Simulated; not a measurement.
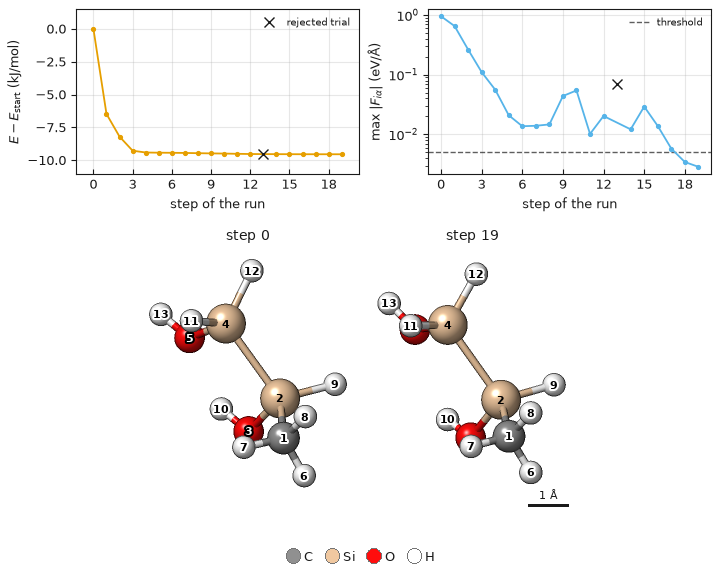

First and last geometry of a relaxation of CH₈O₂Si₂, with the history of the run. A ball-and-stick model, seen from a free direction.

The start comes from PBE-D4/def2-SVP.

Theory: RKS PBE0-D4/def2-TZVP. Settings: force threshold 0.005 eV/Å; at most 150 steps.

Read the history and describe the run.

It converged. H13 moves most after the best rigid fit: 0.30 Å. By element the largest moves are H 0.30 Å, O 0.22 Å, Si 0.08 Å, C 0.06 Å. Some distances before and after: Si4–O5 1.711 → 1.667 Å, Si2–O3 1.689 → 1.656 Å, O3–H10 0.983 → 0.961 Å, C1–Si2 1.881 → 1.861 Å. Among the angles between lasting bonds that change: Si2–O3–H10 109.4° → 114.6°, Si2–Si4–O5 95.6° → 100.3°, O3–Si2–Si4 99.7° → 104.3°. After 18 accepted moves (19 points after the start) the energy has fallen by 9.54 kJ/mol. The largest force component goes from 0.96 to 0.0029 eV/Å. The line search rejected the trial step at point 13 of the run, counted from 0.

Cost: a run of the PBE0-D4/def2-TZVP relaxation behind this (13 atoms in its input) needed 71 s on 4 threads of Arm Neoverse V2. Command: `dft run in.yaml --threads 4 --pin off --events-out ev --progress --plain --max-ram 10444MiB`. The host was shared, and the program was a development build.
